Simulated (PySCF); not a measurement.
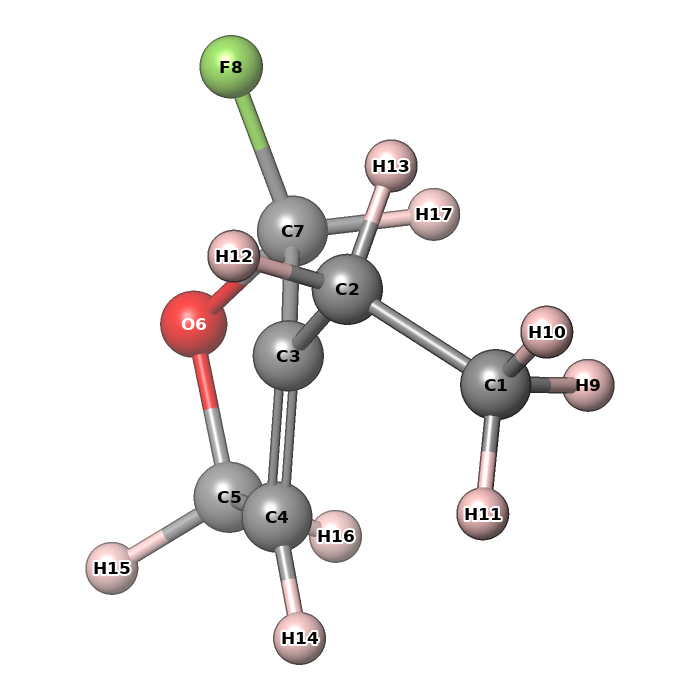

C5 lies behind C4. The molecule seen a little off the C4–C5 bond, C4 in front. Atoms fade into the background with distance from the viewer. Geometry: a frame of a GFN2-xTB molecular-dynamics simulation, not a minimum.

> What is the torsion angle C3–C4–C5–O6? The sign is positive where the front bond must turn clockwise to cover the back bond.

−7°, synperiplanar (eclipsed).

Run time: the PBE0/pcSseg-1 NMR shielding run behind this (17 atoms in its input) took 66 s of wall time on one thread (processor not recorded).
